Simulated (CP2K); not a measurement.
**PM6 run of HNO3 (nitric acid)**

What is the vertical ionisation energy of HNO3 (nitric acid) at PM6? 

The calculation is run with CP2K 2026.2.

5 further runs of the same task are left out: 4 that didn't finish, 1 set aside as unsound or not needed.

## (1) Starting point

HNO3: 5 atoms, total charge 0, spin state singlet. As SMILES, `O=[N+]([O-])O`. Geometry: relaxed at PBE0-D4/def2-TZVP. This is one conformer, not always the lowest.

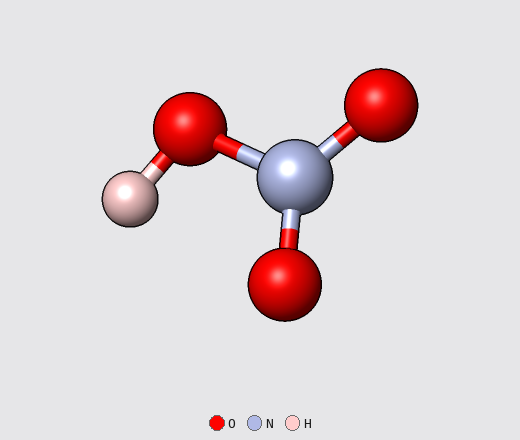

The structure, seen from a chosen angle (oxygen red, nitrogen light blue, hydrogen pink).

## (2) The energy at PM6

calc.inp

```
&GLOBAL
    PROJECT_NAME calc
    RUN_TYPE ENERGY
    PRINT_LEVEL MEDIUM
&END GLOBAL

&FORCE_EVAL
    METHOD Quickstep
    &DFT
        &QS
            METHOD PM6
            EPS_DEFAULT 1.0E-10
            &SE
                &COULOMB
                    CUTOFF [angstrom] 50
                    RC_RANGE [angstrom] 0
                &END COULOMB
                &EXCHANGE
                    CUTOFF [angstrom] 50
                    RC_RANGE [angstrom] 0
                &END EXCHANGE
            &END SE
        &END QS
        &POISSON
            PERIODIC NONE
            POISSON_SOLVER ANALYTIC
        &END POISSON
        &SCF
            SCF_GUESS ATOMIC
            EPS_SCF 1.0E-06
            MAX_SCF 80
            ADDED_MOS 2
            &DIAGONALIZATION
                ALGORITHM STANDARD
            &END DIAGONALIZATION
            &MIXING
                METHOD DIRECT_P_MIXING
                ALPHA 0.4
            &END MIXING
        &END SCF
        &PRINT
            &MOMENTS
                PERIODIC F
                REFERENCE COM
                MAX_MOMENT 1
            &END MOMENTS
            &MO ON
                ENERGIES T
                OCCUPATION_NUMBERS T
                NDIGITS 6
                &EACH
                    QS_SCF 0
                &END EACH
                ADD_LAST NUMERIC
            &END MO
            &HIRSHFELD OFF
            &END HIRSHFELD
        &END PRINT
    &END DFT
    # structure
    &SUBSYS
        &CELL
            ABC 14.2 14.1 13.5
            PERIODIC NONE
        &END CELL
        &COORD
            UNIT bohr
            O      2.4904134    -0.5967755     1.4106806
            N      0.4782708    -0.5286131     0.4274372
            O     -1.1271082    -2.1239766     0.2673018
            O     -0.0832991     1.7630200    -0.7066820
            H     -1.7582768     1.4863452    -1.3987186
        &END COORD
        &TOPOLOGY
            &CENTER_COORDINATES
            &END CENTER_COORDINATES
        &END TOPOLOGY
    &END SUBSYS
&END FORCE_EVAL
```

Launch:

```bash
$ OMP_NUM_THREADS=1 cp2k.psmp calc.inp > calc.out
```

Output:

```text
CP2K| version string:                                       CP2K version 2026.2
[...]
 GLOBAL| Method name                                                        CP2K
[...]
 GLOBAL| Run type                                                         ENERGY
[...]
                             - Atoms:                                          5
[...]
                             - Spherical basis functions:                     17
[...]
 Number of electrons:                                                         24
[...]
     1 P_Mix/Diag. 0.40E+00    0.0     0.68519198       -34.4184744812 -3.44E+01
[...]
    15 DIIS/Diag.  0.20E-06    0.0     0.00000061       -39.0989560204 -3.50E-11
  *** SCF run converged in    15 steps ***
  Core-core repulsion energy [eV]:                           1555.69823991196313
  Core Hamiltonian energy [eV]:                             -1778.85590786880812
  Two-electron integral energy [eV]:                        -1681.55806541155584
  Electronic energy [eV]:                                   -2619.63494057458593
  Total energy [eV]:                                        -1063.93670066262280
  Atomic reference energy [eV]:                              1062.48772371018276
  Heat of formation [kcal/mol]:                               -33.41420496646391
[...]
 SE_DIPOLE| Moment [Debye]          1.43174386      -0.90398424       1.02323490
 SE_DIPOLE| Derivative [a.u.]       0.00000000       0.00000000       0.00000000
 ENERGY| Total FORCE_EVAL ( QS ) energy [hartree]            -39.098956020433285
[...]
```

Wall time 0.2 s (1 thread of Arm Neoverse V2, shared host).

## (3) The doublet cation at the same level

mol.inp

```
&GLOBAL
  PROJECT mol
  RUN_TYPE ENERGY
  PRINT_LEVEL MEDIUM
&END GLOBAL
&FORCE_EVAL
  METHOD Quickstep
  &DFT
    CHARGE 1
    MULTIPLICITY 2
    SPIN_POLARIZED T
    &QS
      METHOD PM6
      EPS_DEFAULT 1.0E-10
      &SE
        &COULOMB
          CUTOFF [angstrom] 50
          RC_RANGE [angstrom] 0
        &END COULOMB
        &EXCHANGE
          CUTOFF [angstrom] 50
          RC_RANGE [angstrom] 0
        &END EXCHANGE
      &END SE
    &END QS
    &POISSON
      PERIODIC NONE
      POISSON_SOLVER ANALYTIC
    &END POISSON
    &SCF
      SCF_GUESS ATOMIC
      EPS_SCF 1.0E-06
      MAX_SCF 80
      ADDED_MOS 2
      &DIAGONALIZATION
        ALGORITHM STANDARD
      &END DIAGONALIZATION
      &MIXING
        METHOD DIRECT_P_MIXING
        ALPHA 0.4
      &END MIXING
    &END SCF
    &PRINT
      &MOMENTS
        PERIODIC F
        REFERENCE COM
        MAX_MOMENT 1
      &END MOMENTS
      &MO ON
        ENERGIES T
        OCCUPATION_NUMBERS T
        NDIGITS 6
        &EACH
          QS_SCF 0
        &END EACH
        ADD_LAST NUMERIC
      &END MO
      &HIRSHFELD OFF
      &END HIRSHFELD
    &END PRINT
  &END DFT
  &SUBSYS
    &CELL
      ABC 14.2 14.1 13.5
      PERIODIC NONE
    &END CELL
    &COORD
      UNIT bohr
      O      2.4904134    -0.5967755     1.4106806
      N      0.4782708    -0.5286131     0.4274372
      O     -1.1271082    -2.1239766     0.2673018
      O     -0.0832991     1.7630200    -0.7066820
      H     -1.7582768     1.4863452    -1.3987186
    &END COORD
    &TOPOLOGY
      &CENTER_COORDINATES
      &END CENTER_COORDINATES
    &END TOPOLOGY
  &END SUBSYS
&END FORCE_EVAL
```

Launch:

```bash
$ OMP_NUM_THREADS=1 cp2k.psmp mol.inp > mol.out
```

Output:

```text
CP2K| version string:                                       CP2K version 2026.2
[...]
 GLOBAL| Method name                                                        CP2K
[...]
 GLOBAL| Run type                                                         ENERGY
[...]
                             - Atoms:                                          5
[...]
                             - Spherical basis functions:                     17
[...]
 Number of electrons:                                                         12
[...]
     1 P_Mix/Diag. 0.40E+00    0.0     0.33526256       -33.7675358844 -3.38E+01
[...]
    28 DIIS/Diag.  0.23E-06    0.0     0.00000050       -38.6564102099 -5.14E-12
  *** SCF run converged in    28 steps ***
  Core-core repulsion energy [eV]:                           1555.69823991196313
  Core Hamiltonian energy [eV]:                             -1704.00818879583539
  Two-electron integral energy [eV]:                        -1807.16893570612137
  Electronic energy [eV]:                                   -2607.59265664889608
  Total energy [eV]:                                        -1051.89441673693295
  Atomic reference energy [eV]:                              1062.48772371018276
  Heat of formation [kcal/mol]:                               244.28748150947033
[...]
 SE_DIPOLE| Moment [Debye]          2.86517377       1.03932564       0.96991477
 SE_DIPOLE| Derivative [a.u.]       0.00000000       0.00000000       0.00000000
 ENERGY| Total FORCE_EVAL ( QS ) energy [hartree]            -38.656410209857448
[...]
```

It took 0.24 s on 1 thread of Arm Neoverse V2, shared host.

## (4) Outcome

Level: PM6.

```
                                          quantity           value
                        singlet HNO3: total energy    -39.09896 Eh
                       singlet HNO3: dipole moment          1.98 D
                         singlet HNO3: HOMO energy       -12.51 eV
                         singlet HNO3: LUMO energy        -1.19 eV
                       singlet HNO3: HOMO–LUMO gap        11.33 eV
                   singlet HNO3: heat of formation  -33.4 kcal/mol
                      doublet cation: total energy    -38.65641 Eh
doublet cation: HOMO energy (highest over α and β)       -18.95 eV
 doublet cation: LUMO energy (lowest over α and β)       -11.49 eV
                 doublet cation: heat of formation  244.3 kcal/mol
vertical ionisation energy (to the doublet cation)       12.042 eV
```

What this shows: Removing an electron at fixed nuclei costs 12.04 eV (1162 kJ/mol).
